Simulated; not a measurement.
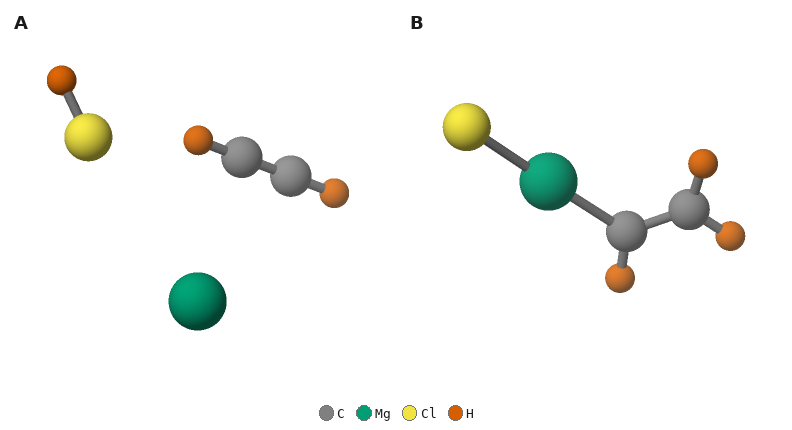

2 stationary structures of one formula. Geometries: PBE0-D4/def2-TZVP. Electronic energies: RHF-CCSD(T) (frozen core)/def2-TZVPP, without zero-point energy. No frequency run is at hand to confirm each as a minimum. Each is one conformer, not always the lowest.

### Rank them by energy, lowest first.

B is lowest (Cs); A lies 331.7 kJ/mol above it (Cs).

Give E(B) − E(A) in kJ/mol at these levels too: B3LYP-D4/def2-TZVPP; ωB97M-V/def2-TZVPP; PBE0-D4/def2-TZVPP; PBE0-D4/def2-TZVP; PBE-D4/def2-TZVPP; r2SCAN-D4/def2-TZVPP; RHF-CCSD(T) (frozen core)/def2-TZVPP.

| level | E(B) − E(A) (kJ/mol) |
| --- | --- |
| B3LYP-D4/def2-TZVPP | −333.0 |
| ωB97M-V/def2-TZVPP | −336.5 |
| PBE0-D4/def2-TZVPP | −353.4 |
| PBE0-D4/def2-TZVP | −355.4 |
| PBE-D4/def2-TZVPP | −338.4 |
| r2SCAN-D4/def2-TZVPP | −374.7 |
| RHF-CCSD(T) (frozen core)/def2-TZVPP | −331.7 |

Time and hardware: 14 timed runs behind this (inputs of 7 atoms) needed 1.8 to 61 s of wall time each (median 3.9 s), on 2 threads of Arm Neoverse V1. The hosts were shared with other jobs. The program was a development build.
